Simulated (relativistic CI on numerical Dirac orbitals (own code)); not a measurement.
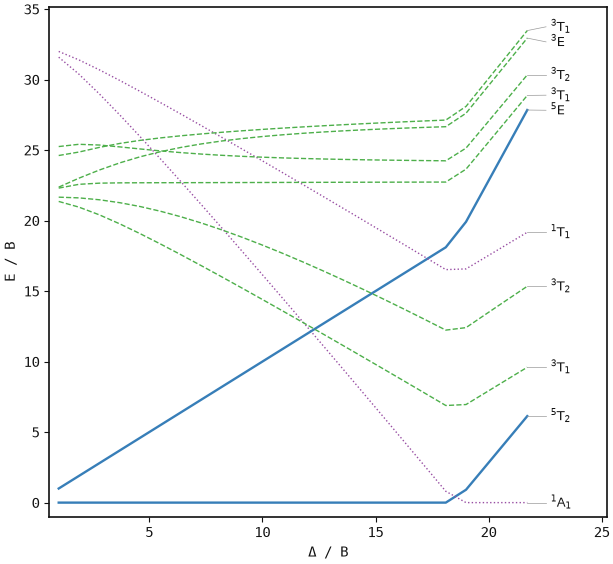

Term energies above the ground term against the cubic field splitting, with B = 750 cm⁻¹, C = 3,300 cm⁻¹. Parametric ligand-field model of a d shell (Racah B and C, crystal field, no spin-orbit coupling), computed by exact diagonalisation. Parity subscripts are left off.

Question: For which dⁿ configuration and site is this Tanabe–Sugano diagram drawn?

Answer: d⁴ in a tetrahedral field (d⁶ in an octahedral field gives the same diagram). The ground state changes: ⁵T₂ from Δ/B = 1.00, then ¹A₁ from Δ/B = 19.0. This is a change of spin, from S = 2.0 to S = 0.0, between Δ/B = 18.1 and Δ/B = 19.0. At Δ/B = 21.7 the lowest spin-allowed transitions from ¹A₁ go to ¹T₁ at 14,400 cm⁻¹ (695 nm), ¹T₂ at 23,100 cm⁻¹ (433 nm) and ¹E at 30,500 cm⁻¹ (328 nm).
